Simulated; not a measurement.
# SnS: single-point calculation

- system: SnS (P6₃mc, 4 atoms in the cell)
- method: DFT, PBE, all-electron LAPW, scalar-relativistic, no spin polarisation

It belongs to a series of runs on one base structure; here: wurtzite relaxed under pressure, LAPW.

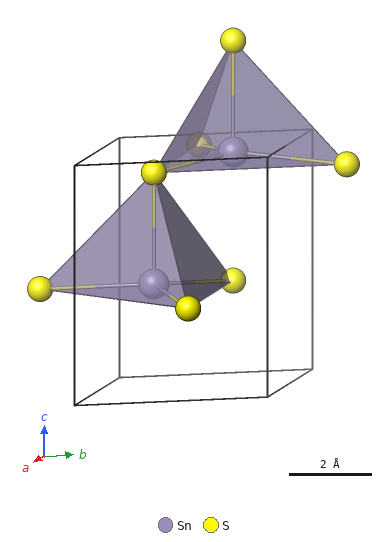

**Figure 1.** The structure (polyhedral view of the cell of the calculation, seen slightly off an axis; polyhedra are completed across the faces of the cell).

Input file:
```yaml
crystal:
  lattice:
    - [4.9302337243, 0.0, 0.0]
    - [-2.4651168621, 4.2697076518, 0.0]
    - [0.0, 0.0, 5.9160964701]
  atoms:
    - { symbol: Sn, position: [0.3333333333, 0.6666666667, -0.0438534804] }
    - { symbol: Sn, position: [0.6666666667, 0.3333333333, 0.4561465196] }
    - { symbol: S, position: [0.3333333333, 0.6666666667, 0.4198534804] }
    - { symbol: S, position: [0.6666666667, 0.3333333333, 0.9198534804] }
kpoints:
  mp_grid: { grid: [9, 9, 5] }
scf:
  occupations: { method: fermi_dirac, width: 0.08 }
hamiltonian:
  xc: pbe
  pseudopotentials: { kind: all_electron, lapw: { basis_error: 0.0005 } }
output:
  forces: true
  stress: true
  eigenvalues: true
  populations: true
```

Launch command:
```bash
dft run input.yaml --threads 1 --pin off --max-ram 3584MiB --backend cpu --events-out ev --progress --plain --runs-dir out
```

Output:
```
Sn: projections on atomic orbitals take those of the free atom 1s2 2s2 2p6 3s2 3p6 3d10 4s2 4p6 4d10 5s2 5p2, of charge +0.00 (hamiltonian.pseudopotentials.projection_atoms)
S: projections on atomic orbitals take those of the free atom 1s2 2s2 2p6 3s2 3p4, of charge +0.00 (hamiltonian.pseudopotentials.projection_atoms)
LAPW: plane waves up to 7.610 Å⁻¹, error target 5.0e-4 eV per atom; small_component_spin mean_spin; S in spheres of 1.210 Å, 14 of its electrons in bands, Dirac shells []; Sn in spheres of 1.533 Å, 22 of its electrons in bands, Dirac shells [] (how accurate: hamiltonian.pseudopotentials.lapw.basis_error, Limitations)
Engine: dft, x86_64-unknown-linux-gnu
Pseudopotentials: kind: all_electron
Pseudopotential: Sn, LAPW, valence charge 22, lapw/all_electron/scalar/gaussian/Sn, Koelling and Harmon's equation, gaussian nucleus
Pseudopotential: S, LAPW, valence charge 14, lapw/all_electron/scalar/gaussian/S, Koelling and Harmon's equation, gaussian nucleus
Functional definition: PBE
  parameter kappa = 0.804
  parameter beta = 0.06672455060314922
  exchange = pbe_x(kappa = kappa, mu = beta*pi^2/3)
  correlation = pbe_c(beta = beta)
Crystal: 4 atoms, lattice volume = 124.538 Å³
Basis set: ecut = 220.6565816162202 eV, 921 PW (Γ), exchange–correlation at level 2
Bands: 44, of which v1, the nominal top of the filled ones, is band 36 counted from 1 (35 counted from 0)
Symmetry: 12 space group operations
Space group: P63mc (ITA 186), of the structure as read, at distance tolerance 5.0e-5 Å
k-points: 36 of 405 (time reversal used)
Non-local potential: Sn, projectors of the file, none
Non-local potential: S, projectors of the file, none
Initial density: superposition of atomic densities (chi_scale 0.1, normalization cell, long waves kept (reshape's long-wave potential 0.00 eV rms))
Initial wavefunctions: plane waves of lowest kinetic energy (no species holds an atomic orbital)
Functional: x = pbe(κ = 0.804, μ = 0.2195149727645171), c = pbe(β = 0.06672455060314922)
iter 1 solved again at ethr=4.13e-3 eV; its pass at ethr=1.00e-1 eV (dr2=2.97e0 eV) is discarded
SCF iter   1: F=—  HF=-357906.415855 eV  |F-HF|=—  |Δ(HF+E_count)|=         —  Δρ=3.12e-2  dr2=2.97e0  ethr=4.13e-3  ⟨swp⟩=2.0  Hψ=10395  notcnv=0
preconditioner: auto → Resta (q_TF=auto, 2.490 Å⁻¹)  ε∞=2.5  [insulator: Δε(μ)=1.673 eV  Ē_g=17.029 eV  σ=0.080 eV  W_gap=1.00  n_scr=22 (ndim 8)  ℏωp=21.0 eV  f_vac=0.167  D(μ)=0.00/eV (n_scr^D=0)  ε∞_Penn≈2.5]
iter 2 solved again at ethr=2.08e-4 eV; its pass at ethr=4.13e-3 eV (dr2=1.49e-1 eV) is discarded
SCF iter   2: F=—  HF=-357905.493428 eV  |F-HF|=—  |Δ(HF+E_count)|=   9.22e-1  Δρ=8.36e-3  dr2=1.49e-1  ethr=2.08e-4  ⟨swp⟩=2.0  Hψ=8283  notcnv=0
SCF iter   3: F=—  HF=-357905.488286 eV  |F-HF|=—  |Δ(HF+E_count)|=         —  Δρ=5.52e-3  dr2=8.15e-2  ethr=2.07e-4  ⟨swp⟩=2.0  Hψ=4706  notcnv=0
the basis was enlarged: its passes take 352.8 KiB over the memory plan, 1 of 1 planned eigensolver slots
SCF iter   4: F=—  HF=-357905.495503 eV  |F-HF|=—  |Δ(HF+E_count)|=   7.22e-3  Δρ=1.13e-3  dr2=2.81e-3  ethr=1.13e-4  ⟨swp⟩=2.0  Hψ=4978  notcnv=0
SCF iter   5: F=—  HF=-357905.495048 eV  |F-HF|=—  |Δ(HF+E_count)|=   4.55e-4  Δρ=4.26e-4  dr2=4.44e-4  ethr=3.91e-6  ⟨swp⟩=2.9  Hψ=4767  notcnv=0
SCF iter   6: F=—  HF=-357905.495681 eV  |F-HF|=—  |Δ(HF+E_count)|=   6.33e-4  Δρ=1.63e-4  dr2=9.04e-5  ethr=6.16e-7  ⟨swp⟩=3.0  Hψ=4947  notcnv=0
SCF iter   7: F=—  HF=-357905.495926 eV  |F-HF|=—  |Δ(HF+E_count)|=   2.45e-4  Δρ=3.88e-5  dr2=3.48e-6  ethr=1.26e-7  ⟨swp⟩=3.1  Hψ=5082  notcnv=0
SCF iter   8: F=—  HF=-357905.495940 eV  |F-HF|=—  |Δ(HF+E_count)|=   1.35e-5  Δρ=1.39e-5  dr2=3.66e-7  ethr=4.83e-9  ⟨swp⟩=3.3  Hψ=5086  notcnv=0
SCF iter   9: F=-357905.495941 eV  HF=-357905.495941 eV  |F-HF|=2.41e-7  |Δ(HF+E_count)|=   8.45e-7  Δρ=5.61e-6  dr2=4.42e-8  ethr=5.08e-10  ⟨swp⟩=3.0  Hψ=5003  notcnv=0
SCF 1 converged in 9 iterations: F = -357905.495941 eV  dr2 = 4.42e-8
```

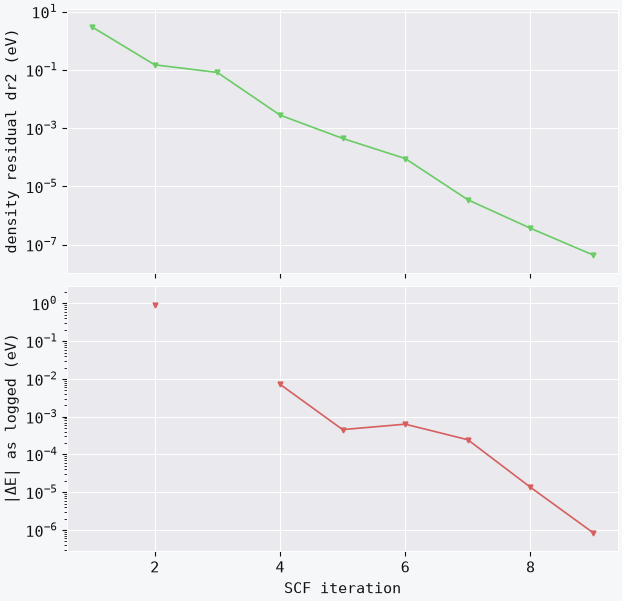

**Figure 2.** Convergence of the self-consistent field: density residual dr2 and size of the energy change against the SCF iteration. The residual falls at every step.

```
SCF converged after 9 iterations
Free energy (F): -357905.495941 eV
Harris-Foulkes:  -357905.495941 eV  (|F-HF|=2.41e-7)
Internal energy: -357905.495827 eV  (E = F + TS)
E sigma→0 (E₀):  -357905.495884 eV
Entropy (-TS):   -0.000114 eV (-0.029 meV/atom)
Fermi energy:    7.891839 eV
--- Per-component energies (eV) ---
  E_band       = -4177.450982
  E_kinetic    = 375388.701108
  E_xc         = -10388.456440
  E_electrostatic = -722905.740494  (all electrons and nuclei)
  E_smearing   = -0.000114  (= −TS)
  E_closure    = 0.000000  (closes the sum)
  E_atoms      = -357888.385574  (free atoms, spherical and without spin; not in F)
  Σ components = -357905.495941   (vs F -357905.495941, Δ=0.00e0)
  Basis errors (estimates in eV, not in F): energy 2.2e-4 per atom: plane waves 2.0e-4 (1.2e-4 summed), levels above the bands 5.6e-32, relativity 2.1e-8, radial functions 2.0e-5, core shells 2.5e-9; eigenvalues (radial functions only) 4.1e-7; not estimated: angular momenta, meshes, grids; target (lapw.basis_error) 5.0e-4; muffin-tin radii S 1.210 Å, Sn 1.533 Å
--- Forces (eV/Å), atoms counted from 1 ---
  atom   1  Sn    -0.00000000    -0.00000000     0.00061493
  atom   2  Sn     0.00000000     0.00000000     0.00061493
  atom   3  S     -0.00000000    -0.00000000    -0.00059448
  atom   4  S      0.00000000     0.00000000    -0.00059448
  max |Σ_I F_I| component: 4.09e-5 eV/Å
--- Stress (GPa, compression-positive) ---
        0.020746       0.000000      -0.000000
        0.000000       0.020746      -0.000000
       -0.000000      -0.000000       0.012247
  P = ⅓ Tr σ = 0.0179 GPa (0.179 kbar)
--- Band table (eV; the first three rows and the last of 36) ---
  k-point 0: bands = ["-198.1461", "-198.1461", "-142.9254", "-142.9254", "-142.9254", "-142.9254", "-142.9253", "-142.9253", "-122.1786", "-122.1786", "-77.9717", "-77.9717", "-77.9717", "-77.9717", "-77.9503", "-77.9503", "-14.1990", "-14.1971", "-14.1971", "-14.1968", "-14.1968", "-14.1839", "-14.1839", "-14.1712", "-14.1645", "-14.1645", "-5.9620", "-4.7778", "1.2258", "2.5688", "2.8215", "3.7481", "3.7481", "4.9544", "4.9603", "4.9603", "8.7903", "8.7903", "10.2386", "10.2386", "12.2466", "12.4723", "12.7401", "13.2628"]
  k-point 1: bands = ["-198.1461", "-198.1461", "-142.9254", "-142.9254", "-142.9254", "-142.9254", "-142.9253", "-142.9253", "-122.1786", "-122.1786", "-77.9717", "-77.9717", "-77.9717", "-77.9717", "-77.9503", "-77.9503", "-14.1983", "-14.1983", "-14.1978", "-14.1978", "-14.1955", "-14.1806", "-14.1806", "-14.1730", "-14.1657", "-14.1657", "-5.8691", "-4.9150", "1.0243", "2.0852", "3.5931", "3.8540", "3.8540", "4.8391", "4.8391", "5.6442", "8.7957", "8.7957", "9.9526", "9.9526", "10.8457", "11.8927", "12.6377", "13.7805"]
  k-point 2: bands = ["-198.1461", "-198.1461", "-142.9254", "-142.9254", "-142.9254", "-142.9254", "-142.9253", "-142.9253", "-122.1786", "-122.1786", "-77.9717", "-77.9717", "-77.9717", "-77.9717", "-77.9503", "-77.9503", "-14.1997", "-14.1997", "-14.1992", "-14.1992", "-14.1871", "-14.1785", "-14.1745", "-14.1745", "-14.1691", "-14.1691", "-5.6086", "-5.2466", "1.0060", "1.3983", "4.1426", "4.1426", "4.5212", "4.5212", "5.1521", "6.3514", "8.9624", "8.9624", "9.3877", "9.3976", "9.3976", "10.2915", "13.1840", "14.1132"]
  k-point 35: bands = ["-198.1461", "-198.1461", "-142.9254", "-142.9254", "-142.9254", "-142.9254", "-142.9253", "-142.9253", "-122.1786", "-122.1786", "-77.9717", "-77.9717", "-77.9717", "-77.9717", "-77.9503", "-77.9503", "-14.2004", "-14.2004", "-14.1952", "-14.1934", "-14.1821", "-14.1821", "-14.1782", "-14.1704", "-14.1704", "-14.1703", "-5.1124", "-5.1124", "-0.1820", "-0.1820", "3.0680", "3.5837", "5.0707", "5.0707", "7.3636", "7.3636", "8.7586", "8.7586", "9.9255", "9.9255", "10.9002", "11.0105", "13.4145", "13.5991"]
--- Löwdin populations: 4 sites ---
  site symbol       q [e]
     0     Sn     49.5508
     1     Sn     49.5508
     2      S     16.3909
     3      S     16.3909
  spilling = 0.000884 (of n_electrons = 132.000000)
```

Summary:

| quantity | value |
| --- | --- |
| outcome | converged |
| space group (tolerance 0.01 Å) | P6₃mc (186) |
| electrons in bands (core shells apart) | 72 |
| free energy | −357905.4959 eV |
| Fermi energy | 7.892 eV |
| pressure | 0.02 GPa |
| largest force (length of the vector) | 0.001 eV/Å |
| hardware | 1 thread of Intel Xeon (Sapphire Rapids), 64 GiB of memory available, shared host |
| wall time | 42 s |
| peak memory | 0.47 GiB |
